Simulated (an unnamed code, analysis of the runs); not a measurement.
# Scatterers in a linear Si chain, part 5 of 5

Wanted: T(E), conductance and thermopower of the chain with each of a few defects.

unnamed code; DFT RPBE, plane waves, PAW; relaxation of a chain's period (the session's first sound run).

So far, conductance of the junction (G₀): step 5 (transmission, spin collinear, defect one Si replaced by Ti) 1.15.

## Step 9: Transmission between the leads, spin none, defect one atom moved sideways, not relaxed

Level of this step: DFT RPBE, plane waves, PAW; transmission of a junction in a chain (unnamed code).

System of this step: linear Si chain, one atom moved sideways, not relaxed. The cell holds 15 atoms: 15 Si. Its edges and angles: a = 7.500 Å, b = 7.500 Å, c = 33.617 Å, α = 90.0°, β = 90.0°, γ = 90.0°. Regions: held atoms, 8 atoms (8 Si); free atoms, 7 atoms (7 Si). Vacuum lies along a and b. The structure's axis is c.

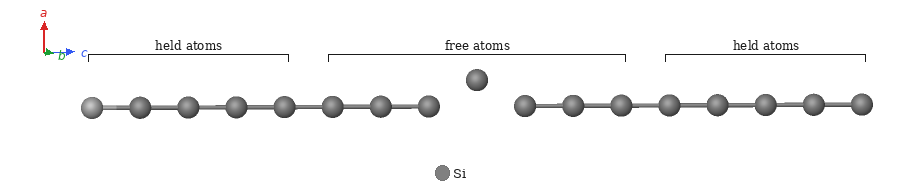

The cell of this step (silicon grey). Some periodic images of atoms are drawn too.

The transmission is computed for this geometry, without spin, unlike the transmission run before.

Contents of input.yaml:

```yaml
crystal:
  lattice:
    - [7.5, 0.0, 0.0]
    - [0.0, 7.5, 0.0]
    - [0.0, 0.0, 33.6169697394]
  atoms:
    - { symbol: Si, position: [0.5, 0.5, 0.0] }
    - { symbol: Si, position: [0.5, 0.5, 0.066666667] }
    - { symbol: Si, position: [0.5, 0.5, 0.133333333] }
    - { symbol: Si, position: [0.5, 0.5, 0.2] }
    - { symbol: Si, position: [0.5, 0.5, 0.266666667] }
    - { symbol: Si, position: [0.5, 0.5, 0.333333333] }
    - { symbol: Si, position: [0.5, 0.5, 0.4] }
    - { symbol: Si, position: [0.66, 0.5, 0.466666667] }
    - { symbol: Si, position: [0.5, 0.5, 0.533333333] }
    - { symbol: Si, position: [0.5, 0.5, 0.6] }
    - { symbol: Si, position: [0.5, 0.5, 0.666666667] }
    - { symbol: Si, position: [0.5, 0.5, 0.733333333] }
    - { symbol: Si, position: [0.5, 0.5, 0.8] }
    - { symbol: Si, position: [0.5, 0.5, 0.866666667] }
    - { symbol: Si, position: [0.5, 0.5, 0.933333333] }
kpoints:
  mp_grid: { grid: [1, 1, 4] }
scf:
  occupations: { method: fermi_dirac, width: 0.05 }
hamiltonian:
  xc: rpbe
output:
  transmission:
    e_range: [-2, 2]
    de: 0.035
    kmesh: [1, 1]
    reduced_basis: true
    leads: [[14, 0]]
  dos: { projected: true, e_range: [-4, 3] }
  write_potential: true
  write_density: true
  volumetric_format: npy
```

Run with:

```bash
> dft run input.yaml --threads 4 --pin off --max-ram 8192MiB --backend cpu --events-out ev --progress --plain --runs-dir out
```

Numbers of over 12 decimals in the logs are rounded to 6 here.

What it wrote:

```text
[...]
Crystal: 15 atoms, lattice volume = 1890.955 Å³
Basis set: ecut = 420 eV, 37025 PW (Γ)
Bands: 45, of which v1, the nominal top of the filled ones, is band 30 counted from 1 (29 counted from 0)
Symmetry: 4 space group operations
[...]
k-points: 3 of 4
[...]
SCF iter   1: F=—  HF=-9555.226066 eV  |F-HF|=—  |Δ(HF+E_count)|=         —  Δρ=3.97e-3  dr2=2.22e0  ethr=1.77e-3  ⟨swp⟩=8.7  Hψ=763  notcnv=0  defer=2
[...]
SCF iter   9: F=-9555.165209 eV  HF=-9555.165209 eV  |F-HF|=9.68e-9  |Δ(HF+E_count)|=   1.07e-7  Δρ=7.29e-7  dr2=2.41e-8  ethr=1.67e-10  ⟨swp⟩=17.7  Hψ=544  notcnv=0
SCF 1 converged in 9 iterations: F = -9555.165209 eV  dr2 = 2.41e-8
[...]
transmission: 42 of 252 steps passed
transmission: 84 of 252 steps passed
[...]
transmission: 252 of 252 steps passed
[...]
SCF converged after 9 iterations
Free energy (F): -9555.165209 eV
[...]
Internal energy: -9555.053159 eV  (E = F + TS)
E sigma→0 (E₀):  -9555.109184 eV
Entropy (-TS):   -0.112050 eV (-7.470 meV/atom)
Fermi energy:    -3.201251 eV
[...]
--- Band table (eV) ---
  k-point 0: bands = [... 26 lower, -3.6586, -3.4517, -3.3411, -3.3397, -3.3141, -2.8554, -2.7587, -2.5278, ... 11 higher]
  k-point 1: bands = [... 26 lower, -3.6801, -3.4959, -3.4820, -3.1908, -3.1439, -3.0302, -2.7350, -2.5764, ... 11 higher]
  k-point 2: bands = [... 26 lower, -3.6801, -3.6242, -3.3316, -3.2828, -2.9640, -2.9547, -2.9379, -2.7298, ... 11 higher]
--- Transmission ---
  basis      : 497 plane waves across, 42 finite elements along
  points     : 1, standing for a mesh of 1 x 1
[...]
filled         : 5.3 meV over the level at which it is neutral
    channels       : 3.000000e0 a spin
[...]
junction   : crystal 0 to crystal 0, -0.42 to 30.95 Å
    transmission   : 2.397629e0 a spin
    error estimate : 8.374732e-4 a spin from the reduction of the transverse basis, at the most 1.630687e-3 at -1.055000 eV
    conductance    : 3.3041e14 S/m² at 300 K (3.3044e14 on every other energy)
[...]
resistance     : 6.0660e-4 Ω µm² beyond half of each lead's own
```

Elapsed: 23 s, on 4 threads of Arm Neoverse V2, shared host; peak memory 1.5 GiB.

This step gave:

```yaml
energy_at_zero_smearing: -9555.1092 eV
transmission_at_the_energy_nearest_the_fermi_level_one_spin: 2.398
step_of_the_lead_s_hamiltonian: 14.2 meV
conductance_of_the_junction: 2.399 G₀
```

The transmission, one spin by energy, zero at the Fermi level:

```csv
energy (eV),"transmission, one spin"
-2.000,0
-1.790,0
-1.615,0
-1.405,0
-1.195,0.370
-0.985,1.14
-0.810,1.56
-0.600,1.88
-0.390,2.11
-0.215,2.27
-0.005,2.40
0.205,2.47
0.415,2.52
0.555,2.53
0.590,2.53
0.800,2.49
1.010,2.41
1.185,2.32
1.395,2.20
1.605,2.07
1.815,1.95
```

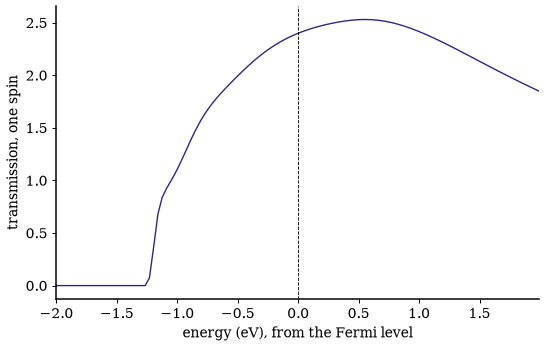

Transmission, one spin, plotted against energy.

Table of open channels of the lead, one spin by energy, zero at the Fermi level:

```csv
energy (eV),"open channels of the lead, one spin"
-1.510,0
-0.985,3
-0.495,3
-0.005,3
0.485,3
1.010,3
1.500,3
```

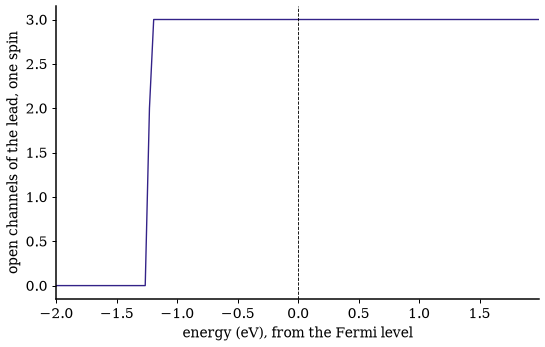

Open channels of the lead, one spin against energy.

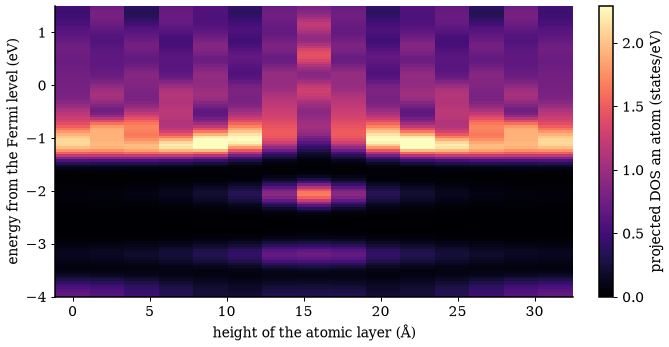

Projected DOS an atom over height of the atomic layer and energy from the Fermi level. Layers: Si Si Si Si Si Si Si Si Si Si Si Si Si Si Si (hydrogen named only where alone); broadened by a Gaussian of 0.15 eV, since few k-points sample the long cell.

The conductance is 2.40 G₀, with 3 channels a spin open in the lead. The lead's Hamiltonian steps by 14.2 meV, which the program lets pass, though it counts in the error estimate.

## Step 10: Conductance and thermopower from T(E)

This step: Landauer integrals over the computed T(E), interpolated linearly between its energies (analysis of the runs above).

This step gave:

| Quantity | Value |
| --- | --- |
| conductance at 300 K, interpolated from T(E) | 2.399 G₀ |
| thermopower at 300 K | -1.427 μV/K |
| Lorenz number over L0 | 0.9977 |

T(E) held rigid; rough near sharp steps of T(E). Conductance at 300 K against shift of the leads' level:

```csv
shift of the leads' level (eV),conductance at 300 K (G₀)
-1.2,0.358
-1.0,1.11
-0.8,1.57
-0.6,1.88
-0.4,2.10
-0.2,2.28
0.0,2.40
0.2,2.47
0.4,2.52
0.6,2.53
0.8,2.49
1.0,2.41
1.2,2.31
1.4,2.19
1.6,2.07
```

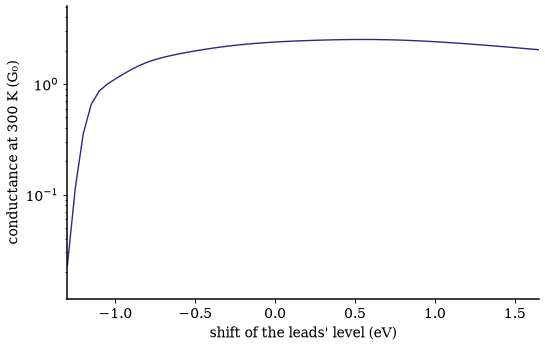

Conductance at 300 K against shift of the leads' level.

T(E) held rigid; rough near sharp steps of T(E). Table of thermopower at 300 K by shift of the leads' level:

```csv
shift of the leads' level (eV),thermopower at 300 K (μV/K)
-1.2,-114
-1.0,-15.4
-0.8,-9.11
-0.6,-4.81
-0.4,-3.59
-0.2,-2.37
0.0,-1.43
0.2,-0.862
0.4,-0.434
0.6,0.170
0.8,0.858
1.0,1.41
1.2,1.78
1.4,2.01
1.6,2.11
```

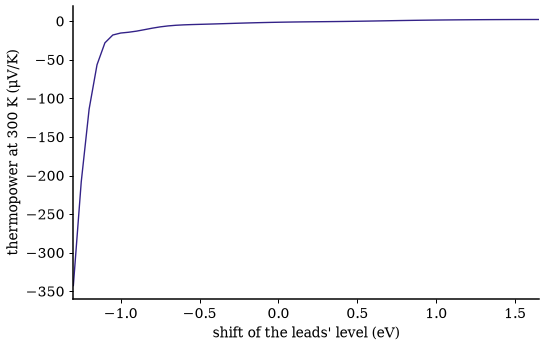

Thermopower at 300 K, plotted against shift of the leads' level.

The two levels move by half the bias each and T(E) is held rigid. Table of current from the zero-bias T(E) by bias:

```csv
bias (V),current from the zero-bias T(E) (μA)
0.000,0
0.100,18.6
0.200,37.1
0.300,55.7
0.400,74.1
0.500,92.5
0.600,111
0.700,129
0.800,147
0.900,165
1.000,182
1.100,200
1.200,217
1.300,234
1.400,250
1.500,267
1.600,283
1.700,298
1.800,313
1.900,328
2.000,342
```

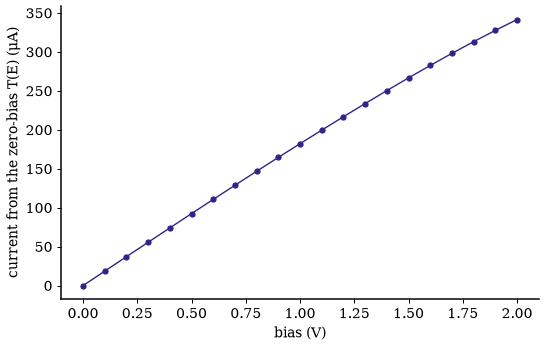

Current from the zero-bias T(E), plotted against bias.

The thermopower is -1.43 μV/K. The Lorenz ratio is 1.00, where the Wiedemann-Franz law gives 1. Moving the level by up to 0.1 eV either way gives -1.8 to -1.1 μV/K.

## Step 11: The same system on other settings

This step: DFT RPBE, plane waves, PAW; transmission of a junction in a chain; changed: output.transmission.temperature = 600.0, output.transmission.reduced_basis = false (unnamed code).

System of this step: linear Si chain, one Si replaced by Ti. The cell holds 15 atoms: 14 Si and 1 Ti. Cell: a = 7.500 Å, b = 7.500 Å, c = 34.499 Å, α = 90.0°, β = 90.0°, γ = 90.0°. Regions: held atoms, 8 atoms (8 Si); free atoms, 7 atoms (6 Si and 1 Ti). Vacuum lies along a and b. The structure's axis is c.

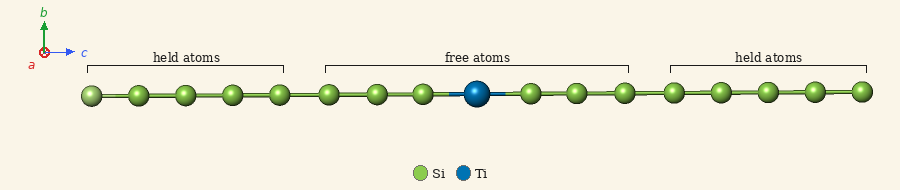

The cell of this step (silicon green, titanium blue). Some periodic images of atoms are drawn too.

The atoms of the transmission run (one Si replaced by Ti) are kept and the input is varied, to see whether the result depends on it. The ELF is not written this time.

Contents of input.yaml:

```yaml
crystal:
  lattice:
    - [7.5, 0.0, 0.0]
    - [0.0, 7.5, 0.0]
    - [0.0, 0.0, 34.4989697394]
  atoms:
    - { symbol: Si, position: [0.5, 0.5, 0.0] }
    - { symbol: Si, position: [0.5, 0.5, 0.064962268], spin: -0.05 }
    - { symbol: Si, position: [0.5, 0.5, 0.129924536], spin: 0.08 }
    - { symbol: Si, position: [0.5, 0.5, 0.194886804], spin: -0.08 }
    - { symbol: Si, position: [0.5, 0.5, 0.2630755923], spin: 0.08 }
    - { symbol: Si, position: [0.5, 0.5, 0.3295609541] }
    - { symbol: Si, position: [0.5, 0.5, 0.3929669632] }
    - { symbol: Ti, position: [0.5, 0.5, 0.467518866], spin: 1.62 }
    - { symbol: Si, position: [0.5, 0.5, 0.5420707688] }
    - { symbol: Si, position: [0.5, 0.5, 0.6054767779] }
    - { symbol: Si, position: [0.5, 0.5, 0.6719621397], spin: 0.08 }
    - { symbol: Si, position: [0.5, 0.5, 0.740150928], spin: -0.08 }
    - { symbol: Si, position: [0.5, 0.5, 0.805113196], spin: 0.08 }
    - { symbol: Si, position: [0.5, 0.5, 0.870075464], spin: -0.05 }
    - { symbol: Si, position: [0.5, 0.5, 0.935037732] }
magnetization:
  spin_polarized: true
kpoints:
  mp_grid: { grid: [1, 1, 4] }
scf:
  occupations: { method: fermi_dirac, width: 0.05 }
hamiltonian:
  xc: rpbe
output:
  transmission:
    e_range: [-2, 2]
    de: 0.035
    kmesh: [1, 1]
    reduced_basis: false
    leads: [[14, 0]]
    temperature: 600.0
  dos: { projected: true, e_range: [-4, 3] }
  write_potential: true
  write_density: true
  volumetric_format: npy
```

What it wrote:

```text
[...]
Crystal: 15 atoms, lattice volume = 1940.567 Å³
Basis set: ecut = 420 eV, 37955 PW (Γ)
Bands: 51, of which v1, the nominal top of the filled ones, is band 34 counted from 1 (33 counted from 0)
Symmetry: 16 space group operations
[...]
k-points: 3 of 4
[...]
Starting moments: Σ|m| = 2.2 μB on 9 of 15 sites
[...]
SCF iter   1: F=—  HF=-11417.751909 eV  |F-HF|=—  |Δ(HF+E_count)|=         —  Δρ=8.82e-3 (↑8.82e-3 ↓7.11e-3)  dr2=1.22e1  dr2_m=1.19e-1  M=1.360 μB ∫|m|=1.966 μB  β_m=0.30  ethr=3.10e-3  ⟨swp⟩=11.7  Hψ=1519  notcnv=0  defer=1
[...]
SCF iter  18: F=-11419.843902 eV  HF=-11419.843902 eV  |F-HF|=1.07e-8  |Δ(HF+E_count)|=   1.22e-8  Δρ=4.07e-7 (↑4.07e-7 ↓1.80e-7)  dr2=1.36e-8  dr2_m=9.39e-10  M=2.182 μB ∫|m|=5.422 μB  ethr=2.41e-11  ⟨swp⟩=3.2  Hψ=702  notcnv=0
SCF 1 converged in 18 iterations: F = -11419.843902 eV  dr2 = 1.36e-8
[...]
transmission: 11 of 104 steps passed
transmission: 23 of 104 steps passed
[...]
transmission: 104 of 104 steps passed
Symmetry: 8 space group operations
[...]
SCF iter   3: F=—  HF=-11419.830517 eV  |F-HF|=—  |Δ(HF+E_count)|=   1.90e-2  Δρ=4.40e-4 (↑4.40e-4 ↓1.10e-4)  dr2=2.28e-2  dr2_m=5.51e-4  M=2.193 μB ∫|m|=5.457 μB  ethr=1.47e-6  ⟨swp⟩=1.0  Hψ=1017  notcnv=0
[...]
SCF converged after 18 iterations
Magnetization: 2.1823 μB (35.0912 up, 32.9088 down)
Absolute magnetization: 5.4257 μB (∫|ρ↑−ρ↓|, with the PAW one-centre terms)
[...]
Per-site moments (μB) at R_I (Å): [(0.017262, 0.924467), (-0.057192, 0.924467), (0.078735, 0.924467), (-0.083661, 0.924467), (0.080710, 0.946142), (-0.000684049, 0.902320), (-0.041057, 0.902320), (1.613274, 1.060935), (-0.041057, 0.902320), (-0.000684049, 0.902320), (0.080710, 0.946142), (-0.083661, 0.924467), (0.078735, 0.924467), (-0.057192, 0.924467), (0.017262, 0.924467)]
Free energy (F): -11419.843902 eV
[...]
Internal energy: -11419.743494 eV  (E = F + TS)
E sigma→0 (E₀):  -11419.793698 eV
Entropy (-TS):   -0.100408 eV (-6.694 meV/atom)
Fermi energy:    -3.003002 eV
[...]
--- Band table (eV; the first three rows and the last of 6) ---
  k-point 0 ↑: bands = [... 30 lower, -3.5127, -3.5127, -3.3559, -3.3425, -2.8835, -2.8835, -2.8834, -2.7931, ... 13 higher]
  k-point 1 ↑: bands = [... 30 lower, -3.3925, -3.3925, -3.3559, -3.2148, -3.0147, -3.0147, -2.8834, -2.6414, ... 13 higher]
  k-point 2 ↑: bands = [... 30 lower, -3.3559, -3.3069, -3.3069, -3.1121, -3.1121, -3.0851, -2.8834, -2.4413, ... 13 higher]
  k-point 2 ↓: bands = [... 30 lower, -3.2376, -3.2376, -3.0376, -2.8316, -2.8316, -2.3571, -2.3571, -2.3360, ... 13 higher]
--- Transmission ---
  basis      : 497 plane waves across, 52 finite elements along
  points     : 1, standing for a mesh of 1 x 1
[...]
filled         : 17.3 meV over the level at which it is neutral
    channels       : 3.000000e0 up, 3.000000e0 down
[...]
junction   : crystal 0 to crystal 0, -0.42 to 31.84 Å
    transmission   : 2.132619e0 up, 2.210450e-1 down
    conductance    : 1.5107e14 S/m² at 600 K (1.5106e14 on every other energy)
[...]
resistance     : 2.4575e-3 Ω µm² beyond half of each lead's own
```

Run time: 12 min. Hardware: 4 threads; peak memory 3.4 GiB; 46 min of CPU time.

This step gave:

```yaml
energy_at_zero_smearing: -11419.7937 eV
total_moment: 2.182 μB
absolute_moment: 5.426 μB
step_of_the_lead_s_hamiltonian: 153.4 meV
conductance_of_the_junction: 1.097 G₀
```

Transmission against energy, zero at the Fermi level:

```csv
energy (eV),spin up,spin down
-2.000,0,0
-1.790,0,0
-1.615,0,0
-1.405,0,0
-1.195,0.252,0
-1.160,1.36,0.00630
-1.055,1.95,0.170
-0.985,1.52,0.795
-0.810,1.72,0.188
-0.600,2.03,0.255
-0.530,2.23,0.274
-0.390,1.33,0.242
-0.215,1.13,0.208
-0.005,2.13,0.221
0.030,2.22,0.230
0.205,1.83,0.347
0.415,1.97,0.770
0.555,2.18,0.969
0.590,2.17,0.973
0.800,1.79,0.819
1.010,1.61,0.754
1.185,1.64,0.870
1.395,1.73,1.26
1.605,1.85,1.82
1.815,2.04,2.16
```

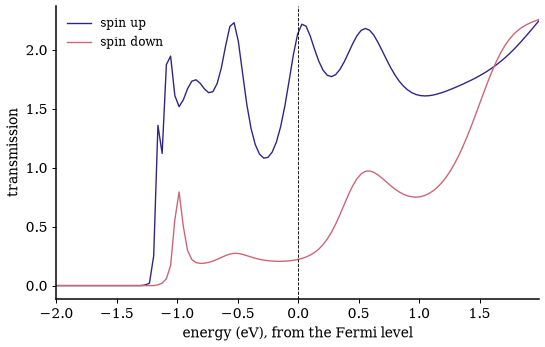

Transmission, plotted against energy.

Open channels of the lead against energy, zero at the Fermi level:

```csv
energy (eV),spin up,spin down
-1.510,0,0
-0.985,3,3
-0.495,3,3
-0.005,3,3
0.485,3,3
1.010,3,3
1.500,3,3
```

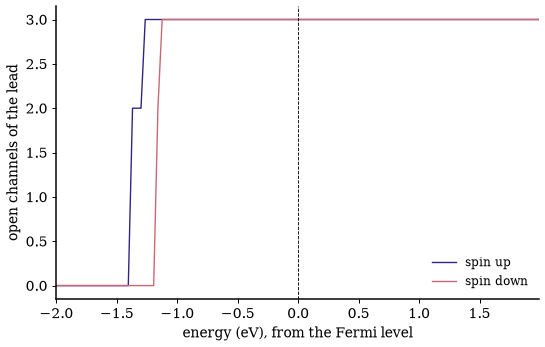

Open channels of the lead against energy.

It took 12 min against 3.1 min for the run it varies, and the conductance is 1.10 G₀ against 1.15 G₀.

Side by side:

```csv
quantity,this run,the run it varies,difference
"transmission at the energy nearest the Fermi level, spin up",2.1326,2.1326,5.6e-6
"transmission at the energy nearest the Fermi level, spin down",0.22104,0.22105,-3.7e-7
conductance of the junction (G₀),1.0967,1.1525,-0.0558
```

## Step 12: Results

```
conductance of the perfect wire                                  : 3.00 G₀
conductance, one Si replaced by Ti                               : 1.15 G₀
thermopower, one Si replaced by Ti                               : -9.76 μV/K
spin polarisation of T at the Fermi level, one Si replaced by Ti : 81.2 %
conductance, one atom moved sideways, not relaxed                : 2.40 G₀
thermopower, one atom moved sideways, not relaxed                : -1.43 μV/K
```

**Reading.** The lowest conductance comes with one Si replaced by Ti (1.15 G₀) and the highest with one atom moved sideways, not relaxed (2.40 G₀). With one Si replaced by Ti, 38 % of the conductance of that run's own lead (3.00 G₀) is left. With one atom moved sideways, not relaxed, 80 % of the conductance of that run's own lead (3.00 G₀) is left. The transmission with two Si replaced by Ta, 2 periods apart was not obtained (refused). Transport is coherent and elastic here: the atoms are frozen, so scattering by vibrations plays no part. The free region is short: held atoms still bear up to 1.0 eV/Å after a relaxation. Spin-orbit coupling is left out, which matters for the bands of heavy atoms. No search over magnetic orders was made; another may lie lower. In 2 runs the program finds the step of the lead's Hamiltonian too large, so longer leads may change the transmission. One term of the program's error estimate for a conductance, of a junction or of the perfect wire, reaches 52 % in this session. The lead's cell of one atom keeps the chain straight and evenly spaced; a zigzag or dimerised form may lie lower.

[Logs are printed without paths, hosts, clocks, repeated set-up lines and the standing remarks that a program may print on its own settings, such as how far it seeks lower states.]

[Hosts, paths, dates, database ids (printed as entryN), source tags and the programs' standing remarks are cut or masked in the printed files.]
